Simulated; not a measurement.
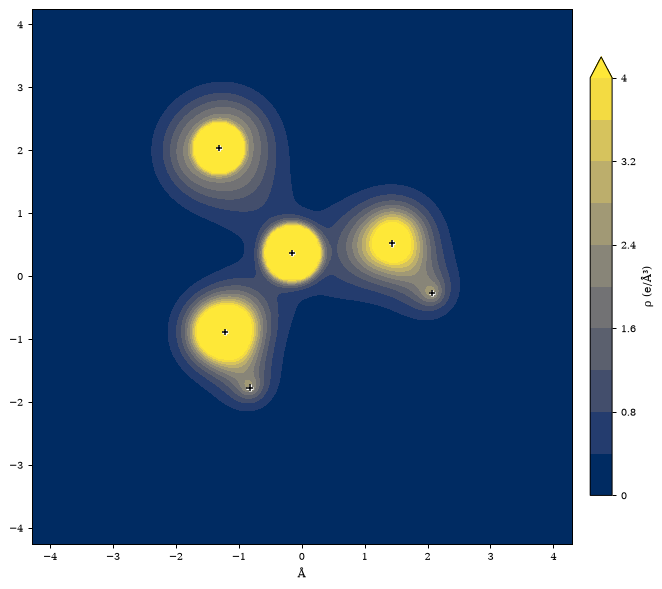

The total electron density on a plane through atoms (crosses mark nuclei in the plane).

The calculation used an electronic-structure code, isolated molecule in a Gaussian basis; Kohn-Sham density functional theory, functional PBE0.

Candidates:
A. CFSi2 (SMILES FC1=[Si]=[Si]1) (doublet)
B. ClH2NOSi (SMILES N=[Si](O)Cl)
C. CH2F2Sn (SMILES F[CH2][Sn][F])

### Which system is this?

Candidate B: ClH2NOSi on the molecular plane, which holds Cl, N, O, Si and H. Si–N (1.59 Å): the density is about 1.4 e/Å³ at the midpoint. Si–O (1.65 Å): ρ at the midpoint is about 1.2 e/Å³.

Time and hardware: 3 timed runs behind this needed 15 to 37 s of wall time each, on one thread of AMD EPYC (Zen 3) or Intel Xeon at 2.5 GHz (Skylake/Cascade Lake). Shared hosts; development build.
